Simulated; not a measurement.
# Simulated STM of W(100)-(2x1)-Br, hollow site, part 2 of 3

Wanted: filled- and empty-state images of W(100)-(2x1)-Br, hollow site.

Plane-wave DFT, PBE-D3(BJ), built-in PAW (the session's first sound run).

So far, work function, upper face (eV): step 2 (relaxation) 4.12.

## (3) Band densities for the images

This step: plane-wave DFT, PBE-D3(BJ), built-in PAW; Tersoff-Hamann images.

In the Tersoff-Hamann model the current follows the density of the states between the Fermi level and the bias, at the tip's place. That density is a faint tail, so the mesh is dense, empty bands are added and converged tightly, and narrow windows give the spectrum.

input.yaml

```yaml
crystal:
  lattice:
    - [6.32, 0.0, 0.0]
    - [0.0, 3.16, 0.0]
    - [0.0, 0.0, 25.1304408303]
  atoms:
    - { symbol: W, position: [0.0, 0.0, 0.3382352127] }
    - { symbol: W, position: [0.5, 0.0, 0.3382352127] }
    - { symbol: W, position: [0.25, 0.5, 0.4011071699] }
    - { symbol: W, position: [0.75, 0.5, 0.4011071699] }
    - { symbol: W, position: [-0.0048471205, 0.0, 0.463674017] }
    - { symbol: W, position: [0.5048471205, 0.0, 0.463674017] }
    - { symbol: W, position: [0.25, 0.5, 0.5236231979] }
    - { symbol: W, position: [0.75, 0.5, 0.5301615372] }
    - { symbol: W, position: [0.0273003135, 0.0, 0.5868819111] }
    - { symbol: W, position: [0.4726996865, 0.0, 0.5868819111] }
    - { symbol: Br, position: [0.25, 0.5, 0.6628118411] }
kpoints:
  mp_grid: { grid: [10, 20, 1] }
hamiltonian:
  xc: pbe
  dispersion: d3bj
scf:
  occupations: { method: fermi_dirac, width: 0.05 }
  convergence: { dr2_threshold: 1.0e-09 }
  n_extra_bands: 23
efield:
  axis: 3
  dipole_correction: true
  ramp_position: 0.97
  ramp_width: 0.06
output:
  band_densities:
    - { e_range: [-0.05, 0] }
    - { e_range: [-0.4, 0] }
    - { e_range: [-1.2, 0] }
    - { e_range: [0, 0.05] }
    - { e_range: [0, 0.4] }
    - { e_range: [0, 1.2] }
    - { e_range: [-2.0, -1.8] }
    - { e_range: [-1.8, -1.6] }
    - { e_range: [-1.6, -1.4] }
    - { e_range: [-1.4, -1.2] }
    - { e_range: [-1.2, -1.0] }
    - { e_range: [-1.0, -0.8] }
    - { e_range: [-0.8, -0.6] }
    - { e_range: [-0.6, -0.4] }
    - { e_range: [-0.4, -0.2] }
    - { e_range: [-0.2, 0.0] }
    - { e_range: [0.0, 0.2] }
    - { e_range: [0.2, 0.4] }
    - { e_range: [0.4, 0.6] }
    - { e_range: [0.6, 0.8] }
    - { e_range: [0.8, 1.0] }
    - { e_range: [1.0, 1.2] }
    - { e_range: [1.2, 1.4] }
    - { e_range: [1.4, 1.6] }
    - { e_range: [1.6, 1.8] }
    - { e_range: [1.8, 2.0] }
  band_residual_tolerance: 0.0001
  dos: { projected: true, e_range: [-5, 4] }
  write_potential: true
  write_density: true
  volumetric_format: npy
```

Launch:

```sh
> dft run input.yaml --threads 4 --pin off --max-ram 6144MiB --backend cpu --events-out ev --progress --plain --runs-dir out
```

Numbers of over 12 decimals in the logs are rounded to 6 here.

Output:

```text
[...]
Crystal: 11 atoms, lattice volume = 501.885 Å³
Basis set: ecut = 420 eV, 9837 PW (Γ)
Bands: 97, of which v1, the nominal top of the filled ones, is band 74 counted from 1 (73 counted from 0)
Symmetry: 4 space group operations
[...]
k-points: 66 of 200
[...]
SCF iter   1: F=—  HF=-106628.601570 eV  |F-HF|=—  |Δ(HF+E_count)|=         —  Δρ=6.47e-3  dr2=9.76e-1  ethr=1.77e-3  p=0.026 e·Å  D=9.29e-3 V/Å  ΔV_dip=-0.23 eV  dr2_dipole=2.80e-1  V_vac-E_F(+/−)=4.09/4.32 eV  ⟨swp⟩=9.3  Hψ=31299  notcnv=0  defer=211
[...]
SCF iter  12: F=-106628.540332 eV  HF=-106628.540332 eV  |F-HF|=1.75e-10  |Δ(HF+E_count)|=  6.11e-10  Δρ=1.24e-7  dr2=1.88e-10  ethr=1.00e-12  p=0.010 e·Å  D=3.69e-3 V/Å  ΔV_dip=-0.09 eV  dr2_dipole=2.48e-12  V_vac-E_F(+/−)=4.13/4.22 eV  ⟨swp⟩=18.0  Hψ=25225  notcnv=0
SCF 1 converged in 12 iterations: F = -106628.540332 eV  dr2 = 1.88e-10
[...]
SCF converged after 12 iterations
Free energy (F): -106628.540332 eV
[...]
Internal energy: -106628.460593 eV  (E = F + TS)
E sigma→0 (E₀):  -106628.500463 eV
Entropy (-TS):   -0.079739 eV (-7.249 meV/atom)
Fermi energy:    4.895321 eV
Dipole field:    D = 0.003692 V/Å  (p = 0.010239 e·Å, saw-weighted, corrected)
Work function:   Φ+ = 4.1298 eV   Φ− = 4.2225 eV
[...]
--- Band table (eV; the first three rows and the last of 66) ---
  k-point 0: bands = [... 70 lower, 4.4020, 4.5932, 4.6750, 4.8720, 4.9571, 4.9938, 5.1721, 5.2482, ... 19 higher]
  k-point 1: bands = [... 70 lower, 4.4506, 4.5189, 4.6828, 4.7463, 4.9164, 4.9955, 5.2951, 5.4482, ... 19 higher]
  k-point 2: bands = [... 70 lower, 4.4796, 4.5025, 4.5412, 4.8228, 5.0009, 5.0820, 5.1441, 5.4794, ... 19 higher]
  k-point 65: bands = [... 70 lower, 4.1180, 4.4548, 4.6853, 5.1278, 5.6158, 5.6285, 6.0949, 6.4367, ... 19 higher]
--- Band densities, each state counted as filled ---
  window                                       electrons  max residual (eV)  cut levels
  e_range: [-0.05, 0]                           0.510000             4.2e-6           0
  e_range: [-0.4, 0]                            3.750000             4.2e-6           0
  e_range: [-1.2, 0]                           11.350000             4.2e-6           0
  e_range: [0, 0.05]                            0.370000             9.3e-6           0
  e_range: [0, 0.4]                             3.520000             2.6e-5           0
  e_range: [0, 1.2]                            10.730000             3.9e-5           0
  e_range: [-2, -1.8]                           2.220000             2.8e-6           0
  e_range: [-1.8, -1.6]                         2.180000             2.8e-6           0
  e_range: [-1.6, -1.4]                         2.320000             2.6e-6           0
  e_range: [-1.4, -1.2]                         2.080000             2.8e-6           0
  e_range: [-1.2, -1]                           1.850000             2.8e-6           0
  e_range: [-1, -0.8]                           1.160000             2.9e-6           0
  e_range: [-0.8, -0.6]                         1.900000             3.0e-6           0
  e_range: [-0.6, -0.4]                         2.690000             2.8e-6           0
  e_range: [-0.4, -0.2]                         1.800000             2.9e-6           0
  e_range: [-0.2, 0]                            1.950000             4.2e-6           0
  e_range: [0, 0.2]                             1.710000             1.8e-5           0
  e_range: [0.2, 0.4]                           1.810000             2.6e-5           0
  e_range: [0.4, 0.6]                           1.620000             3.9e-5           0
  e_range: [0.6, 0.8]                           1.620000             3.7e-5           0
  e_range: [0.8, 1]                             2.060000             3.9e-5           0
  e_range: [1, 1.2]                             1.910000             3.4e-5           0
  e_range: [1.2, 1.4]                           2.520000             3.5e-5           0
  e_range: [1.4, 1.6]                           2.480000             3.3e-5           0
  e_range: [1.6, 1.8]                           2.430000             3.5e-5           0
  e_range: [1.8, 2]                             2.940000             3.5e-5           0
```

The job ended after 2.2 min (4 threads of Arm Neoverse V2, shared host; peak memory 3.5 GiB).

Reading the cycles: dr2 is the Hartree energy of the density residual (eV), the measure of convergence; HF is the Harris–Foulkes estimate of the energy, which meets the free energy F at convergence.

This step gave:

```
energy at zero smearing        : -106628.5005 eV
work function, upper face      : 4.130 eV
work function, lower face      : 4.223 eV
dipole along the normal        : 0.01024 e·Å
decay constant at -0.05 V      : 1.218 Å⁻¹
decay constant at -0.4 V       : 1.204 Å⁻¹
decay constant at -1.2 V       : 1.216 Å⁻¹
decay constant at +0.05 V      : 1.196 Å⁻¹
decay constant at +0.4 V       : 1.176 Å⁻¹
decay constant at +1.2 V       : 1.106 Å⁻¹
step between the vacuum levels : -0.09277 eV
```

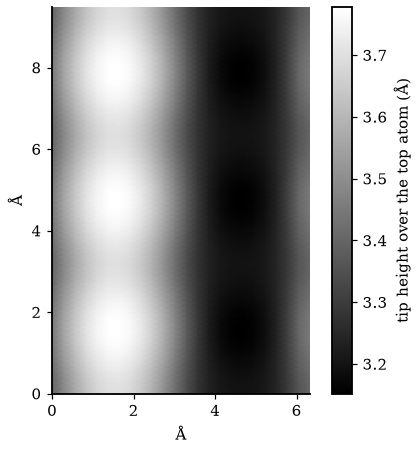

Tip height over the top atom over a1 and a2. Constant current at the density 4.014e-06 e/Å^3, sample bias +0.4 V. The cell is repeated, with its origin at the lower left corner.

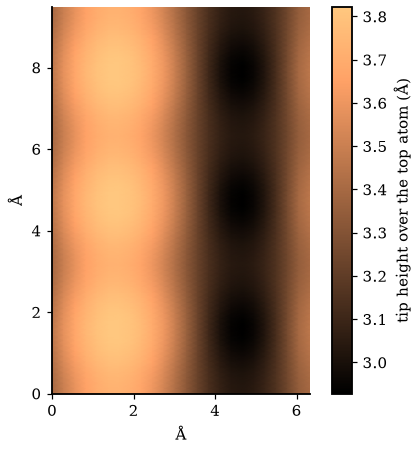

Tip height over the top atom over a1 and a2. Constant current at the density 2.027e-05 e/Å^3, sample bias +1.2 V. The cell is repeated, with its origin at the lower left corner.

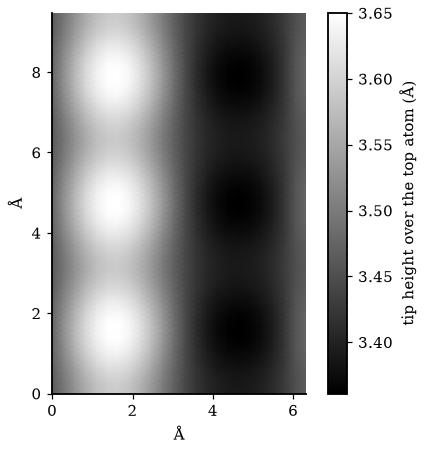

Tip height over the top atom over a1 and a2. Constant current at the density 6.589e-07 e/Å^3, sample bias -0.05 V. The cell is repeated, with its origin at the lower left corner.

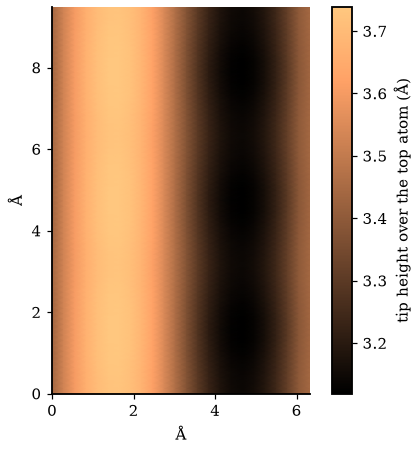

Tip height over the top atom over a1 and a2. Constant current at the density 1.157e-05 e/Å^3, sample bias -1.2 V. The cell is repeated, with its origin at the lower left corner.

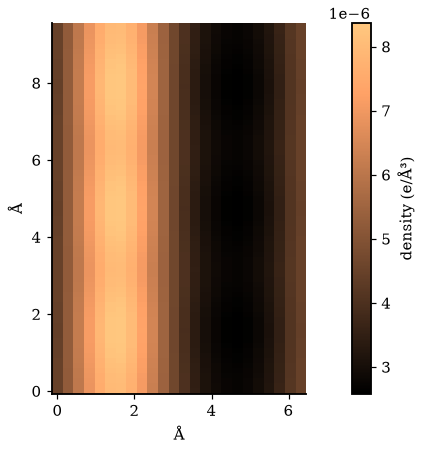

Density over a1 and a2. Constant height 3.5 Å over the top atom, sample bias -0.4 V. The cell is repeated, with its origin at the lower left corner.

Table of local density of states 4 A over the top atom by energy, zero at the Fermi level; values in e/(Å³ eV):

| energy (eV) | mean over the cell | over Br (atom 11) | over W (atom 9) |
| --- | --- | --- | --- |
| -1.90 | 1.1e-6 | 3.1e-6 | 7.4e-7 |
| -1.70 | 1.1e-6 | 2.9e-6 | 7.1e-7 |
| -1.50 | 2.0e-6 | 5.5e-6 | 1.4e-6 |
| -1.30 | 2.8e-6 | 7.0e-6 | 2.1e-6 |
| -1.10 | 1.6e-6 | 3.6e-6 | 1.3e-6 |
| -0.90 | 1.8e-6 | 4.0e-6 | 1.5e-6 |
| -0.70 | 2.4e-6 | 4.4e-6 | 2.1e-6 |
| -0.50 | 4.0e-6 | 5.9e-6 | 3.8e-6 |
| -0.30 | 5.0e-6 | 8.6e-6 | 4.6e-6 |
| -0.10 | 2.4e-6 | 3.1e-6 | 2.3e-6 |
| -0.03 | 3.9e-6 | 5.3e-6 | 3.6e-6 |
| 0.03 | 3.2e-6 | 4.6e-6 | 2.8e-6 |
| 0.10 | 2.6e-6 | 4.3e-6 | 2.2e-6 |
| 0.30 | 3.6e-6 | 7.3e-6 | 3.0e-6 |
| 0.50 | 5.5e-6 | 1.1e-5 | 4.7e-6 |
| 0.70 | 6.6e-6 | 1.4e-5 | 5.6e-6 |
| 0.90 | 1.0e-5 | 2.1e-5 | 8.6e-6 |
| 1.10 | 4.8e-6 | 9.1e-6 | 4.5e-6 |
| 1.30 | 1.1e-5 | 2.6e-5 | 8.9e-6 |
| 1.50 | 1.6e-5 | 2.8e-5 | 1.5e-5 |
| 1.70 | 3.0e-5 | 4.3e-5 | 2.9e-5 |
| 1.90 | 5.0e-5 | 7.2e-5 | 4.7e-5 |

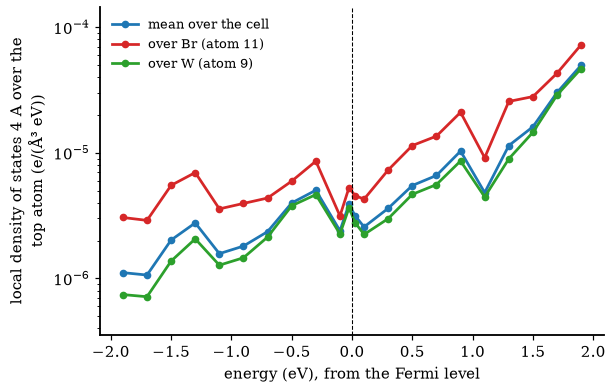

Local density of states 4 A over the top atom against energy.

States from -0.05 to 0 eV. The planar mean of the window's density by height over the top atom:

| height over the top atom (Å) | planar mean of the window's density (e/Å³) |
| --- | --- |
| 1.50 | 6.7e-5 |
| 1.75 | 3.9e-5 |
| 2.00 | 2.2e-5 |
| 2.25 | 1.3e-5 |
| 2.50 | 7.2e-6 |
| 2.75 | 4.0e-6 |
| 3.00 | 2.2e-6 |
| 3.25 | 1.2e-6 |
| 3.50 | 6.6e-7 |
| 3.75 | 3.6e-7 |
| 4.00 | 1.9e-7 |
| 4.25 | 1.1e-7 |
| 4.50 | 5.7e-8 |
| 4.75 | 3.1e-8 |
| 5.00 | 1.7e-8 |
| 5.25 | 9.3e-9 |
| 5.50 | 5.1e-9 |
| 5.75 | 2.8e-9 |
| 6.00 | 1.6e-9 |
| 6.25 | 9.2e-10 |
| 6.50 | 5.6e-10 |
| 6.75 | 3.7e-10 |

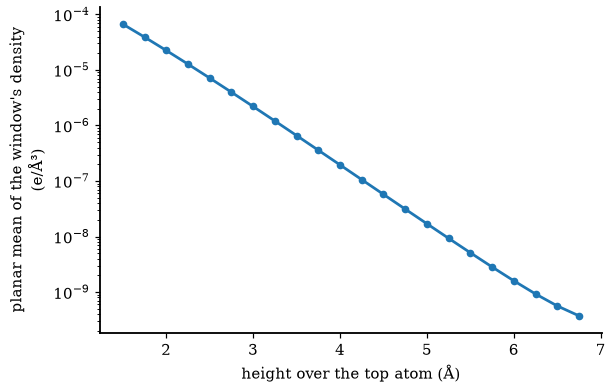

Planar mean of the window's density against height over the top atom.

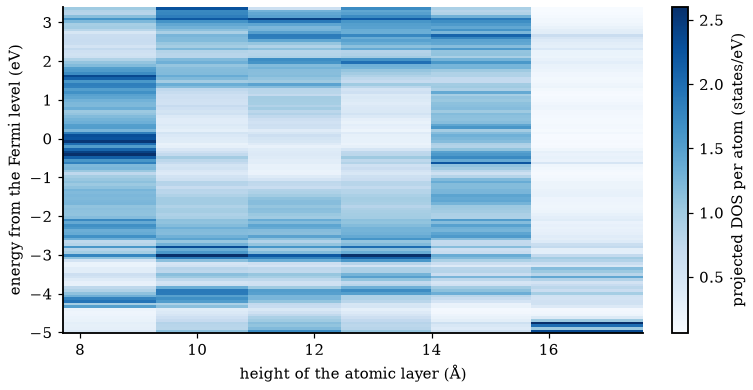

Projected DOS per atom over height of the atomic layer and energy from the Fermi level. Layers: W2 W2 W2 W2 W2 Br from below.

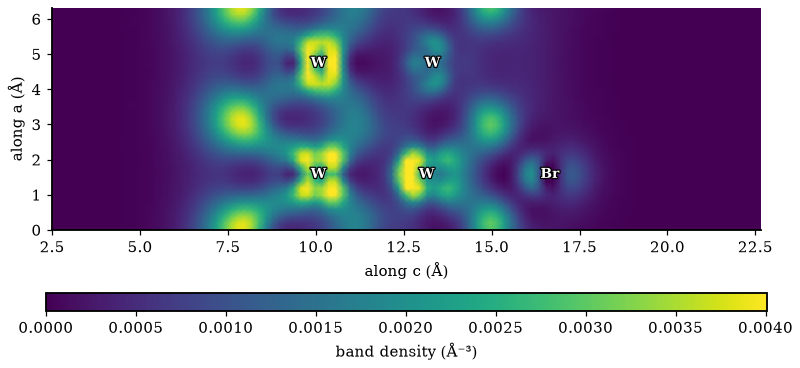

Band density in the ca plane at fractional y = 0.500, with atoms of W and Br within 0.2 Å of it. The far vacuum is left out of the map.

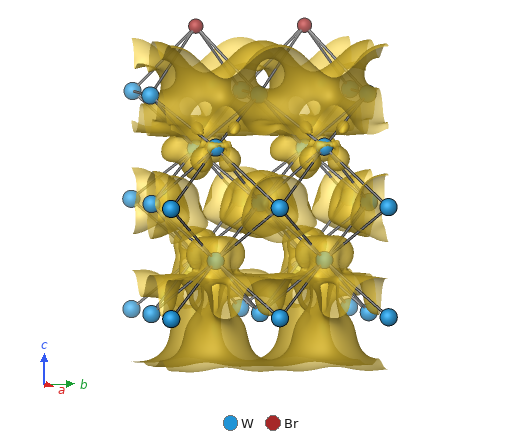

Surface of band density = 0.0021 Å⁻³, which holds about 70 % of the integral of its size. 1×2×1 cells are drawn.

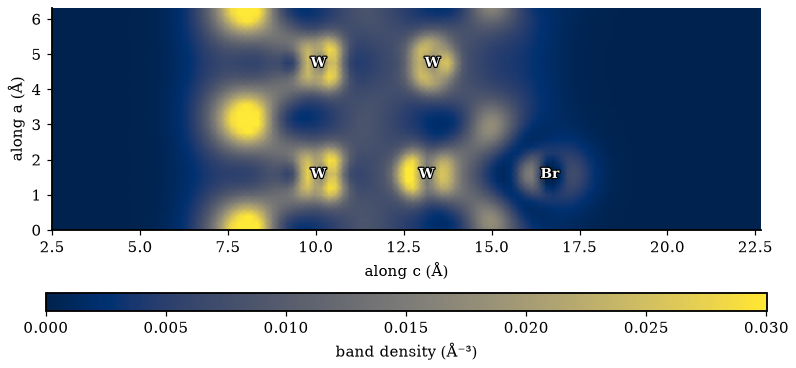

Band density in the ca plane at fractional y = 0.500, with atoms of W and Br within 0.2 Å of it. The far vacuum is left out of the map.

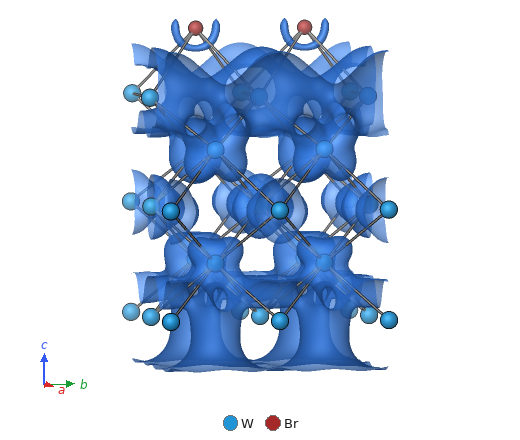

Surface of band density = 0.015 Å⁻³, which holds about 70 % of the integral of its size. 1×2×1 cells are drawn.

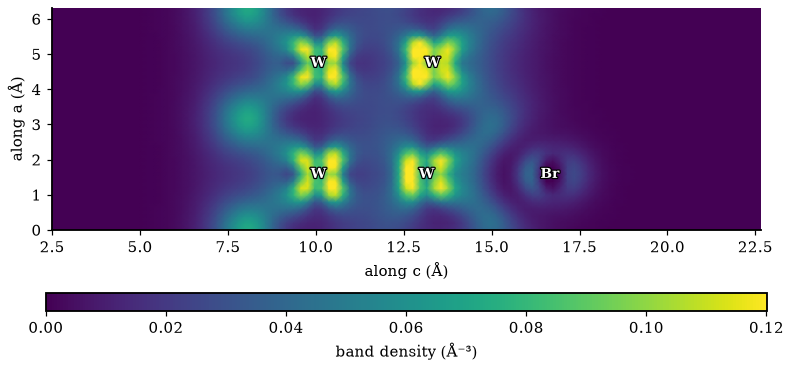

Band density in the ca plane at fractional y = 0.500, with atoms of W and Br within 0.2 Å of it. The far vacuum is left out of the map.

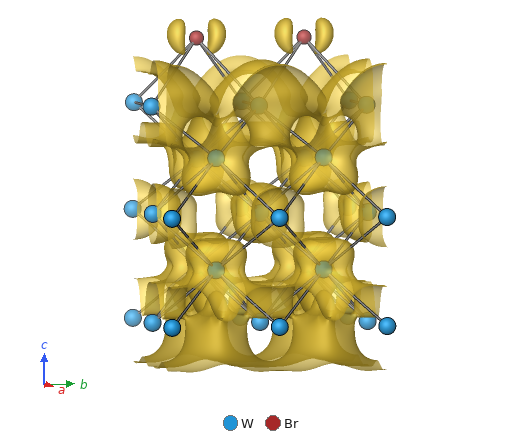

Surface of band density = 0.046 Å⁻³, which holds about 70 % of the integral of its size. 1×2×1 cells are drawn.

By hand: a state at energy E under a flat barrier decays with κ = 0.512 √(barrier in eV) Å⁻¹. For the window at +0.05 V the mean barrier is 4.13 − (+0.03) = 4.10 eV, so κ = 1.04 Å⁻¹ for states at the zone centre; the fit gives 1.20 Å⁻¹. It is larger, as for states with momentum along the surface, which decay faster.

Over the biases and setpoints the corrugation runs from 0.29 to 0.90 Å.

## (4) Another functional: hamiltonian.xc = "lda"

This step: plane-wave DFT, LDA, built-in PAW; Tersoff-Hamann images, but for the change named below.

The geometry is kept and the functional is LDA; other changes against the main runs: but for the change named below files and no dispersion term, which doesn't act on the electrons.

input.yaml, the sections that differ from step 3:

```yaml
hamiltonian:
  xc: lda
output:
  band_densities: [{ e_range: [-0.4, 0] }, { e_range: [0, 0.4] }]
  write_potential: true
  write_density: true
  volumetric_format: npy
# crystal, kpoints, scf, efield: as in step 3
```

Output:

```text
[...]
Crystal: 11 atoms, lattice volume = 501.885 Å³
Basis set: ecut = 420 eV, 9837 PW (Γ)
Bands: 97, of which v1, the nominal top of the filled ones, is band 74 counted from 1 (73 counted from 0)
Symmetry: 4 space group operations
[...]
k-points: 66 of 200
[...]
SCF iter   1: F=—  HF=-103983.294446 eV  |F-HF|=—  |Δ(HF+E_count)|=         —  Δρ=7.62e-3  dr2=1.37e0  ethr=1.77e-3  p=0.026 e·Å  D=9.29e-3 V/Å  ΔV_dip=-0.23 eV  dr2_dipole=3.98e-1  V_vac-E_F(+/−)=4.46/4.70 eV  ⟨swp⟩=9.4  Hψ=31728  notcnv=0  defer=194
[...]
SCF iter  12: F=-103983.193525 eV  HF=-103983.193525 eV  |F-HF|=2.04e-10  |Δ(HF+E_count)|=  6.55e-10  Δρ=2.06e-7  dr2=4.01e-10  ethr=1.00e-12  p=0.009 e·Å  D=3.37e-3 V/Å  ΔV_dip=-0.08 eV  dr2_dipole=5.20e-11  V_vac-E_F(+/−)=4.43/4.51 eV  ⟨swp⟩=13.3  Hψ=21916  notcnv=0
SCF 1 converged in 12 iterations: F = -103983.193525 eV  dr2 = 4.01e-10
[...]
SCF converged after 12 iterations
Free energy (F): -103983.193525 eV
[...]
Internal energy: -103983.113184 eV  (E = F + TS)
E sigma→0 (E₀):  -103983.153354 eV
Entropy (-TS):   -0.080341 eV (-7.304 meV/atom)
Fermi energy:    4.575201 eV
Dipole field:    D = 0.003365 V/Å  (p = 0.009332 e·Å, saw-weighted, corrected)
Work function:   Φ+ = 4.4293 eV   Φ− = 4.5139 eV
[...]
--- Band table (eV; the first three rows and the last of 66) ---
  k-point 0: bands = [... 70 lower, 4.0777, 4.2699, 4.3587, 4.5525, 4.6429, 4.6779, 4.8342, 4.9336, ... 19 higher]
  k-point 1: bands = [... 70 lower, 4.1421, 4.1953, 4.3582, 4.4242, 4.5988, 4.6774, 4.9741, 5.1187, ... 19 higher]
  k-point 2: bands = [... 70 lower, 4.1655, 4.1861, 4.2175, 4.4934, 4.6804, 4.7793, 4.8133, 5.1509, ... 19 higher]
  k-point 65: bands = [... 70 lower, 3.8583, 4.1241, 4.3603, 4.7863, 5.3090, 5.3238, 5.7408, 6.1021, ... 19 higher]
--- Band densities, each state counted as filled ---
  window                                       electrons  max residual (eV)  cut levels
  e_range: [-0.4, 0]                            3.870000             4.6e-6           0
  e_range: [0, 0.4]                             3.520000             3.2e-5           0
```

The job ended after 2.1 min (4 threads; peak memory 3.5 GiB; 8.3 min of CPU time).

Numbers from this step:

| Quantity | Value |
| --- | --- |
| energy at zero smearing | -103983.1534 eV |
| work function, upper face | 4.429 eV |
| work function, lower face | 4.514 eV |
| dipole along the normal | 0.009332 e·Å |
| decay constant at -0.4 V | 1.246 Å⁻¹ |
| decay constant at +0.4 V | 1.218 Å⁻¹ |
| step between the vacuum levels | -0.08455 eV |

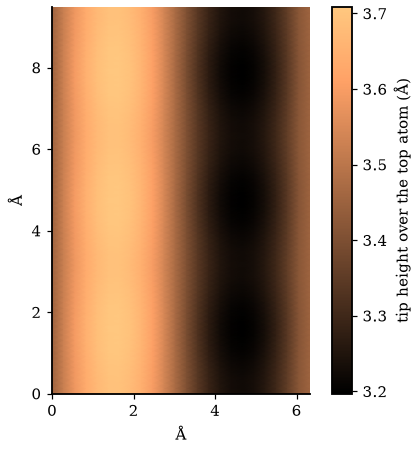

Tip height over the top atom over a1 and a2. Constant current at the density 4.182e-06 e/Å^3, sample bias -0.4 V. The cell is repeated, with its origin at the lower left corner.

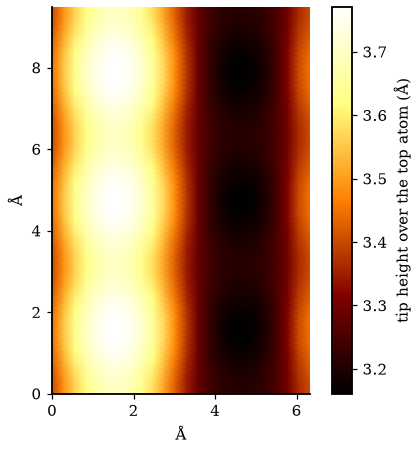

Tip height over the top atom over a1 and a2. Constant current at the density 3.430e-06 e/Å^3, sample bias +0.4 V. The cell is repeated, with its origin at the lower left corner.

The work function comes to 4.43 eV, +0.30 eV from the first level.

(Continued in part 3 of 3.)

[Logs are printed without paths, hosts, clocks, repeated set-up lines and the standing remarks that a program may print on its own settings, such as how far it seeks lower states.]

[Hosts, paths, dates, database ids (printed as entryN), source tags and the programs' standing remarks are cut or masked in the printed files.]
